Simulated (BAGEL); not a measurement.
# HF/6-31G(d) (density fitting with qzvpp-jkfit, spherical functions) run of C2H3N (SMILES C#CN)

Aim: the energy change on altering one bond length of C2H3N at HF/6-31G* (density fitting with qzvpp-jkfit, spherical functions), from 2 runs. 

The calculation is run with BAGEL 1.2.2.

## (1) Starting point

C2H3N has 6 atoms, charge 0, and is taken as a singlet. As SMILES, `C#CN`. Geometry: relaxed at PBE0-D4/def2-TZVP.

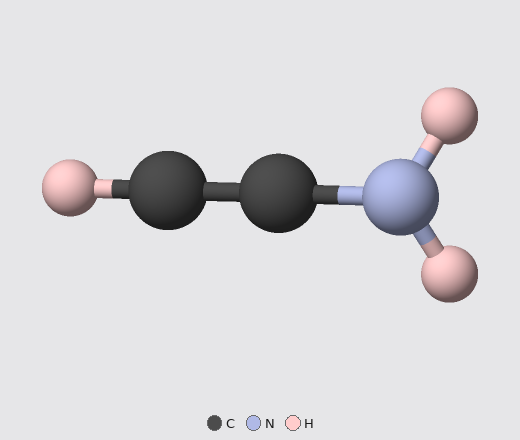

Viewed from a chosen angle; carbon dark grey, nitrogen light blue, hydrogen pink.

## (2) The energy at HF/6-31G(d) (density fitting with qzvpp-jkfit, spherical functions)

The input, input.json:

```json
{ "bagel" : [

{
  "title" : "molecule",
  "basis" : "6-31gs.json",
  "df_basis" : "qzvpp-jkfit",
  "angstrom" : true,
  "geometry" : [
    { "atom" : "C", "xyz" : [   -1.168700,   -0.477700,   -0.707000 ] },
    { "atom" : "C", "xyz" : [   -0.183100,   -0.153000,   -0.100700 ] },
    { "atom" : "N", "xyz" : [    0.923600,    0.147300,    0.599600 ] },
    { "atom" : "H", "xyz" : [   -2.040400,   -0.760400,   -1.244800 ] },
    { "atom" : "H", "xyz" : [    1.728200,    0.390500,    0.041600 ] },
    { "atom" : "H", "xyz" : [    0.782500,    0.789200,    1.365100 ] }
  ]
},
{
  "title" : "hf"
},
{
  "title" : "print",
  "file" : "orbitals.molden",
  "orbitals" : true
}

]}
```

The basis set 6-31G* is read from a file made from the Basis Set Exchange's data (not shown).

Launch:

```bash
$ BAGEL_NUM_THREADS=1 BAGEL input.json > input.out
```

Log:

```text
* using 1 threads per process

  ===============================================================
  ===============================================================

  *** Geometry ***

  { "atom" : "C", "xyz" : [     -2.208523,     -0.902722,     -1.336036 ] },
  { "atom" : "C", "xyz" : [     -0.346009,     -0.289128,     -0.190295 ] },
  { "atom" : "N", "xyz" : [      1.745351,      0.278357,      1.133080 ] },
  { "atom" : "H", "xyz" : [     -3.855797,     -1.436948,     -2.352331 ] },
  { "atom" : "H", "xyz" : [      3.265825,      0.737938,      0.078613 ] },
  { "atom" : "H", "xyz" : [      1.478711,      1.491372,      2.579665 ] },

  Number of auxiliary basis functions:      281

  Since a DF basis is specified, we compute 2- and 3-index integrals:
    o Being stored without compression. Storage requirement is 0.005 GB

  Number of basis functions:       48
  Number of electrons      :       22

    * METHOD: MOLECULE                             0.06

  *** RHF ***

  === Nuclear Repulsion ===
    59.6834284718

      * DIIS with orbital gradients will be used.

  === RHF iteration (6-31gs.json) ===
      0       -131.74143221          0.02326514           0.01
      1       -131.83108807          0.00883429           0.01
      2       -131.84284090          0.00244043           0.01
      3       -131.84382633          0.00076375           0.01
      4       -131.84394244          0.00026591           0.01
      5       -131.84396182          0.00012147           0.01
      6       -131.84396959          0.00007203           0.01
      7       -131.84397385          0.00002260           0.01
      8       -131.84397416          0.00000815           0.01
      9       -131.84397419          0.00000379           0.01
     10       -131.84397419          0.00000113           0.01
     11       -131.84397419          0.00000049           0.01
     12       -131.84397419          0.00000013           0.01
     13       -131.84397419          0.00000004           0.01
     14       -131.84397419          0.00000001           0.01
     15       -131.84397419          0.00000000           0.01
    * SCF iteration converged.

    * Permanent dipole moment:
           (   -0.357369,    -0.602993,    -0.073654) a.u.

    * METHOD: HF                                   0.18

    * METHOD: PRINT                                0.01

  ===============================================================
```

Run time: 0.36 s. Hardware: 1 thread of Arm Neoverse V1, shared host.

## (3) The distorted shape

The input, job.json:

```json
{ "bagel": [

{
  "title": "molecule",
  "basis": "6-31gs.json",
  "df_basis": "qzvpp-jkfit",
  "angstrom": true,
  "geometry": [
    { "atom": "C", "xyz": [      -1.055816,      -0.991239,      -1.319423 ] },
    { "atom": "C", "xyz": [      -0.070216,      -0.666539,      -0.713123 ] },
    { "atom": "N", "xyz": [       1.036484,      -0.366239,      -0.012823 ] },
    { "atom": "H", "xyz": [      -1.927516,      -1.273939,      -1.857223 ] },
    { "atom": "H", "xyz": [       1.841084,      -0.123039,      -0.570823 ] },
    { "atom": "H", "xyz": [       0.782500,       0.789200,       1.365100 ] }
  ]
},

{ "title": "hf" },

{ "title": "print", "file": "orbitals.molden", "orbitals": true }

]}
```

The basis set 6-31G* is read from a file made from the Basis Set Exchange's data (not shown).

Launch:

```bash
$ BAGEL_NUM_THREADS=1 BAGEL job.json > job.out
```

Log:

```text
* using 1 threads per process

  ===============================================================
  ===============================================================

  *** Geometry ***

  { "atom" : "C", "xyz" : [     -1.995203,     -1.873170,     -2.493348 ] },
  { "atom" : "C", "xyz" : [     -0.132689,     -1.259576,     -1.347607 ] },
  { "atom" : "N", "xyz" : [      1.958671,     -0.692091,     -0.024232 ] },
  { "atom" : "H", "xyz" : [     -3.642477,     -2.407396,     -3.509643 ] },
  { "atom" : "H", "xyz" : [      3.479145,     -0.232510,     -1.078699 ] },
  { "atom" : "H", "xyz" : [      1.478711,      1.491372,      2.579665 ] },

  Number of auxiliary basis functions:      281

  Since a DF basis is specified, we compute 2- and 3-index integrals:
    o Being stored without compression. Storage requirement is 0.005 GB

  Number of basis functions:       48
  Number of electrons      :       22

    * METHOD: MOLECULE                             0.06

  *** RHF ***

  === Nuclear Repulsion ===
    57.3717770413

      * DIIS with orbital gradients will be used.

  === RHF iteration (6-31gs.json) ===
      0       -131.51313871          0.02640056           0.01
      1       -131.63189828          0.01722243           0.01
      2       -131.67982590          0.00368983           0.01
      3       -131.68239128          0.00176708           0.01
      4       -131.68306679          0.00046352           0.01
      5       -131.68314241          0.00018917           0.01
      6       -131.68315803          0.00009113           0.01
      7       -131.68316309          0.00003208           0.01
      8       -131.68316377          0.00001648           0.01
      9       -131.68316396          0.00001142           0.01
     10       -131.68316405          0.00000369           0.01
     11       -131.68316405          0.00000207           0.01
     12       -131.68316406          0.00000113           0.01
     13       -131.68316406          0.00000070           0.01
     14       -131.68316406          0.00000033           0.01
     15       -131.68316406          0.00000017           0.01
     16       -131.68316406          0.00000010           0.01
     17       -131.68316406          0.00000004           0.01
     18       -131.68316406          0.00000002           0.01
     19       -131.68316406          0.00000001           0.01
    * SCF iteration converged.

    * Permanent dipole moment:
           (   -0.188206,    -0.525555,     0.114069) a.u.

    * METHOD: HF                                   0.21

    * METHOD: PRINT                                0.01

  ===============================================================
```

It took 0.4 s on 1 thread of Arm Neoverse V1, shared host.

## (4) Outcome

Level: HF/6-31G* (density fitting with qzvpp-jkfit, spherical functions).

```
                                                         quantity          value
                                        first shape: total energy  -131.84397 Eh
                                       first shape: dipole moment         1.79 D
                                         first shape: HOMO energy       -9.12 eV
                                         first shape: LUMO energy        5.83 eV
                                       first shape: HOMO–LUMO gap       14.95 eV
                                    distorted shape: total energy  -131.68316 Eh
                                   distorted shape: dipole moment         1.45 D
                                     distorted shape: HOMO energy       -9.01 eV
                                     distorted shape: LUMO energy        0.54 eV
                                   distorted shape: HOMO–LUMO gap        9.55 eV
energy change with the N3–H6 bond stretched from 1.009 to 1.816 Å       4.376 eV
```

**Reading.** One bond (distorted shape) is far stretched, which a spin-restricted single reference describes badly; a broken-symmetry solution may lie lower. With the N3–H6 bond stretched from 1.009 to 1.816 Å the energy rises by 4.38 eV (422 kJ/mol). The first shape isn't relaxed at this level, so the change isn't measured from a minimum. A restricted reference can't describe the breaking bond well at this length.
